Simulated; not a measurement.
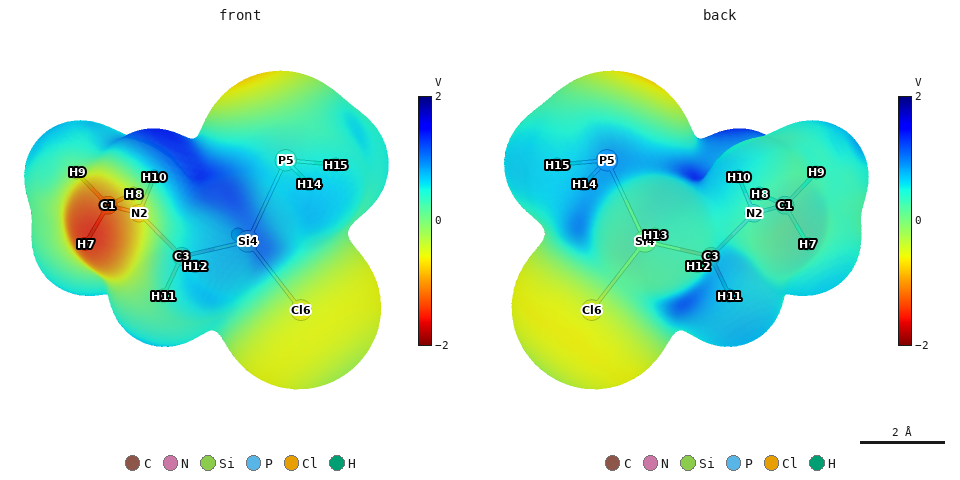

*C$_{2}$H$_{9}$ClNPSi (SMILES CNC[SiH](P)Cl). The molecular electrostatic potential painted on the density surface at 0.002 e/bohr³, seen from the front and from behind; red is negative and blue positive.*

Level of theory: RKS BHLYP/def2-SVP.

```xyz
15

C     0.1844   -2.0773   -0.7959
N     1.0626   -1.0806   -0.2394
C     0.8312    0.2840   -0.6620
Si   -0.7162    1.1516    0.0111
P    -0.6701    1.0648    2.2683
Cl   -0.7079    3.0977   -0.7319
H     0.2954   -2.1009   -1.8850
H    -0.8873   -1.9332   -0.5808
H     0.4671   -3.0639   -0.4210
H     1.1102   -1.1551    0.7653
H     0.7978    0.3209   -1.7575
H     1.6910    0.9064   -0.3845
H    -1.9846    0.5308   -0.4248
H     0.2934    2.0934    2.4105
H    -1.7888    1.9107    2.4571
```

Which sites attract a positive test charge, and which a negative one?

A positive charge is drawn to the negative regions and a negative charge to the positive ones. The most negative region (about −1.5 V) lies over N2, the most positive (about +1.4 V) over Si4 and H10. N2 is a likely acceptor of a hydrogen bond.

Cost: the BHLYP/def2-SVP relaxation behind this (15 atoms in its input) took 66 s of wall time on 2 threads of Intel Xeon Platinum 8488C (Sapphire Rapids), with a peak memory of 0.42 GiB. Command: `dft run input.yaml --threads 2 --pin off --max-ram 3072MiB --backend cpu --events-out ev --progress --plain --runs-dir out`. The host was shared, and the program was a development build.
